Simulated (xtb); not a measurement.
Frequency calculation of C₂H₆BFSi (part 1 of 2)

The run: frequency calculation of C₂H₆BFSi, SMILES B[Si@@H]1C[C@H]1F. Method and program: GFN2-xTB (xtb 6.7.1).

The geometry was optimised with GFN2-xTB.

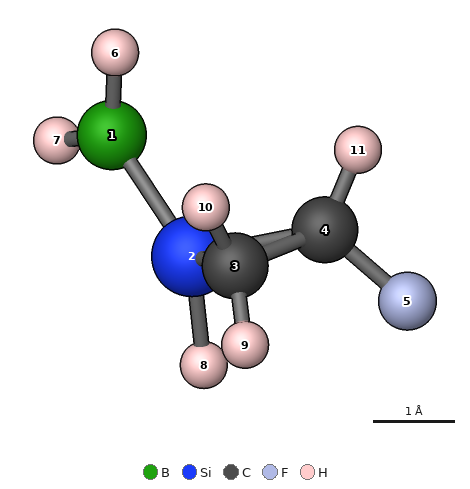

*The structure as given in the input (ball-and-stick view, seen at a tilt; atoms are numbered from 1 in the order of the input).*

Bond lengths as drawn: B–H 1.17 Å, B–Si 1.90 Å, C–C 1.49 Å, C–F 1.37 Å, C–H 1.08 Å, C–Si 1.93 to 1.94 Å and H–Si 1.47 Å.

**The input (mol.xyz)**
```
11
C2H6BFSi
B     -0.97681    -1.66542    -0.92127
Si     0.42990    -0.72467    -0.05448
C      0.01038     0.73892     1.12613
C      0.45676     1.21142    -0.21262
F      1.67671     1.82896    -0.25945
H     -2.02367    -1.17419    -1.10567
H     -0.82292    -2.76448    -1.29373
H      1.81467    -1.09666     0.24659
H      0.69006     0.95019     1.93765
H     -1.01883     0.94114     1.38044
H     -0.23624     1.75479    -0.84360
```

**File detailed.inp**
```
$symmetry
   desy=0.0001
$end
```

Launch command:
```bash
xtb mol.xyz --input detailed.inp --hess | tee out.txt
```

**The program's output**
```
* xtb version 6.7.1
   ID    Z sym.   atoms
    1    5 B      1
    2   14 Si     2
    3    6 C      3, 4
    4    9 F      5
    5    1 H      6-11

           -------------------------------------------------
          |                Calculation Setup                |
           -------------------------------------------------

          program call               : xtb mol.xyz --input detailed.inp --hess
          coordinate file            : mol.xyz
          omp threads                :                     1

           -------------------------------------------------
          |                 G F N 2 - x T B                 |
           -------------------------------------------------

      * Hamiltonian:
        H0-scaling (s, p, d)           1.850000    2.230000    2.230000
        zeta-weighting                 0.500000
      * Dispersion:
        s8                             2.700000
        a1                             0.520000
        a2                             5.000000
        s9                             5.000000
      * Repulsion:
        kExp                           1.500000    1.000000
        rExp                           1.000000
      * Coulomb:
        alpha                          2.000000
        third order                    shell-resolved
        anisotropic                    true
        a3                             3.000000
        a5                             4.000000
        cn-shift                       1.200000
        cn-exp                         4.000000
        max-rad                        5.000000

          ...................................................
          :                      SETUP                      :
          :.................................................:
          :  # basis functions                  32          :
          :  # atomic orbitals                  31          :
          :  # shells                           17          :
          :  # electrons                        28          :
          :  max. iterations                   250          :
          :  Hamiltonian                  GFN2-xTB          :
          :  restarted?                      false          :
          :  GBSA solvation                  false          :
          :  PC potential                    false          :
          :  electronic temp.          300.0000000     K    :
          :  accuracy                    1.0000000          :
          :  -> integral cutoff          0.2500000E+02      :
          :  -> integral neglect         0.1000000E-07      :
          :  -> SCF convergence          0.1000000E-05 Eh   :
          :  -> wf. convergence          0.1000000E-03 e    :
          :  Broyden damping             0.4000000          :
          :  net charge                          0          :
          :  unpaired electrons                  0          :
          ...................................................

 iter      E             dE          RMSdq      gap      omega  full diag
   1    -14.9308748 -0.149309E+02  0.960E+00    2.66       0.0  T
   2    -14.6585178  0.272357E+00  0.798E+00    1.29       1.0  T
   3    -14.8833382 -0.224820E+00  0.655E+00    3.32       1.0  T
   4    -15.0752664 -0.191928E+00  0.356E+00    2.52       1.0  T
   5    -15.0732939  0.197249E-02  0.267E+00    2.56       1.0  T
   6    -15.0859347 -0.126408E-01  0.148E+00    2.20       1.0  T
   7    -15.0974494 -0.115147E-01  0.111E+00    1.90       1.0  T
   8    -15.1001204 -0.267101E-02  0.541E-01    1.62       1.0  T
   9    -15.1008386 -0.718210E-03  0.296E-01    1.72       1.0  T
  10    -15.1008909 -0.523048E-04  0.187E-01    1.75       1.0  T
  11    -15.1010633 -0.172397E-03  0.106E-01    1.72       1.0  T
  12    -15.1011196 -0.562934E-04  0.409E-02    1.72       1.0  T
  13    -15.1011313 -0.116230E-04  0.181E-02    1.71       1.7  T
  14    -15.1011340 -0.279063E-05  0.590E-03    1.70       5.1  T
  15    -15.1011341 -0.454936E-07  0.144E-03    1.70      21.0  T
  16    -15.1011341 -0.190035E-07  0.590E-04    1.70      51.1  T
  17    -15.1011341 -0.262632E-08  0.139E-04    1.70     217.3  T

   *** convergence criteria satisfied after 17 iterations ***

         #    Occupation            Energy/Eh            Energy/eV
      -------------------------------------------------------------
         1        2.0000           -0.7942469             -21.6126
       ...           ...                  ...                  ...
         8        2.0000           -0.4891628             -13.3108
         9        2.0000           -0.4689641             -12.7612
        10        2.0000           -0.4496388             -12.2353
        11        2.0000           -0.4439516             -12.0805
        12        2.0000           -0.4161967             -11.3253
        13        2.0000           -0.3929206             -10.6919
        14        2.0000           -0.3529929              -9.6054 (HOMO)
        15                         -0.2903761              -7.9015 (LUMO)
        16                         -0.1908259              -5.1926
        17                         -0.1759020              -4.7865
        18                         -0.1255120              -3.4154
        19                         -0.1044993              -2.8436
       ...                                ...                  ...
        31                          0.8758111              23.8320
      -------------------------------------------------------------
                  HL-Gap            0.0626168 Eh            1.7039 eV
             Fermi-level           -0.3216845 Eh           -8.7535 eV

 SCC (total)                   0 d,  0 h,  0 min,  0.012 sec
 SCC setup                      ...        0 min,  0.000 sec (  1.024%)
 Dispersion                     ...        0 min,  0.000 sec (  0.496%)
 classical contributions        ...        0 min,  0.000 sec (  0.166%)
 integral evaluation            ...        0 min,  0.002 sec ( 13.014%)
 iterations                     ...        0 min,  0.007 sec ( 57.135%)
 molecular gradient             ...        0 min,  0.003 sec ( 27.010%)
 printout                       ...        0 min,  0.000 sec (  1.068%)

         :::::::::::::::::::::::::::::::::::::::::::::::::::::
         ::                     SUMMARY                     ::
         :::::::::::::::::::::::::::::::::::::::::::::::::::::
         :: total energy             -14.956681878896 Eh    ::
         :: gradient norm              0.000015957461 Eh/a0 ::
         :: HOMO-LUMO gap              1.703888951011 eV    ::
         ::.................................................::
         :: SCC energy               -15.101127246797 Eh    ::
         :: -> isotropic ES            0.042267441879 Eh    ::
         :: -> anisotropic ES          0.000753543363 Eh    ::
         :: -> anisotropic XC         -0.004061110277 Eh    ::
         :: -> dispersion             -0.005631316919 Eh    ::
         :: repulsion energy           0.144445367901 Eh    ::
         :: add. restraining           0.000000000000 Eh    ::
         :: total charge               0.000000000000 e     ::
         :::::::::::::::::::::::::::::::::::::::::::::::::::::

           -------------------------------------------------
          |                Numerical Hessian                |
           -------------------------------------------------
step length          :   0.00500
SCC accuracy         :   0.30000
Hessian scale factor :   1.00000
frozen atoms in %    :   0.00000    0
RMS gradient         :   0.00002
estimated CPU  time      0.01 min

writing file <hessian>.

 projected vibrational frequencies (cm⁻¹)
eigval :       -0.00    -0.00    -0.00     0.00     0.00     0.00
eigval :      105.61   148.97   221.27   273.70   403.93   506.78
eigval :      590.80   622.57   659.53   704.46   725.24   754.69
eigval :      787.88   884.94   925.48  1010.38  1109.05  1155.71
eigval :     1195.78  1289.15  1417.14  2262.10  2631.70  2666.54
eigval :     3018.63  3074.03  3097.32
           -------------------------------------------------
          |                Property Printout                |
           -------------------------------------------------

    * Orbital Energies and Occupations

         #    Occupation            Energy/Eh            Energy/eV
      -------------------------------------------------------------
         1        2.0000           -0.7942461             -21.6125
         2        2.0000           -0.7376008             -20.0711
         3        2.0000           -0.5894863             -16.0407
         4        2.0000           -0.5668973             -15.4261
         5        2.0000           -0.5320711             -14.4784
         6        2.0000           -0.5078512             -13.8193
         7        2.0000           -0.5009004             -13.6302
         8        2.0000           -0.4891628             -13.3108
         9        2.0000           -0.4689635             -12.7611
        10        2.0000           -0.4496385             -12.2353
        11        2.0000           -0.4439528             -12.0806
        12        2.0000           -0.4161968             -11.3253
        13        2.0000           -0.3929211             -10.6919
        14        2.0000           -0.3529929              -9.6054 (HOMO)
        15                         -0.2903779              -7.9016 (LUMO)
        16                         -0.1908264              -5.1927
        17                         -0.1759024              -4.7865
        18                         -0.1255122              -3.4154
        19                         -0.1044998              -2.8436
        20                         -0.0584949              -1.5917
        21                          0.0708337               1.9275
        22                          0.1112845               3.0282
        23                          0.1681301               4.5751
        24                          0.1779401               4.8420
        25                          0.2992916               8.1441
       ...                                ...                  ...
        31                          0.8758102              23.8320
      -------------------------------------------------------------
                  HL-Gap            0.0626150 Eh            1.7038 eV
             Fermi-level           -0.3216854 Eh           -8.7535 eV

     #   Z          covCN         q      C6AA      α(0)
     1   5 B        2.826     0.145    19.062     7.293
     2  14 Si       3.605     0.367   101.378    19.335
     3   6 C        3.699    -0.163    23.853     6.985
     4   6 C        3.553     0.049    20.683     6.644
     5   9 F        0.785    -0.258    11.853     4.067
     6   1 H        0.939    -0.075     4.771     3.415
     7   1 H        0.939    -0.097     5.461     3.654
     8   1 H        0.918    -0.061     4.382     3.274
     9   1 H        0.926     0.047     2.361     2.403
    10   1 H        0.926     0.028     2.616     2.529
    11   1 H        0.925     0.019     2.748     2.592

 Mol. C6AA /au·bohr⁶  :       1470.021853
 Mol. C8AA /au·bohr⁸  :      46246.111196
 Mol. α(0) /au        :         62.189550

Wiberg/Mayer (AO) data.
largest (>0.10) Wiberg bond orders for each atom
```

Run time: the xtb run behind this (11 atoms in its input) took 0.45 s (wall time) on one thread of Intel Xeon at 2.7 GHz. The host was shared with other jobs, which can slow a run.
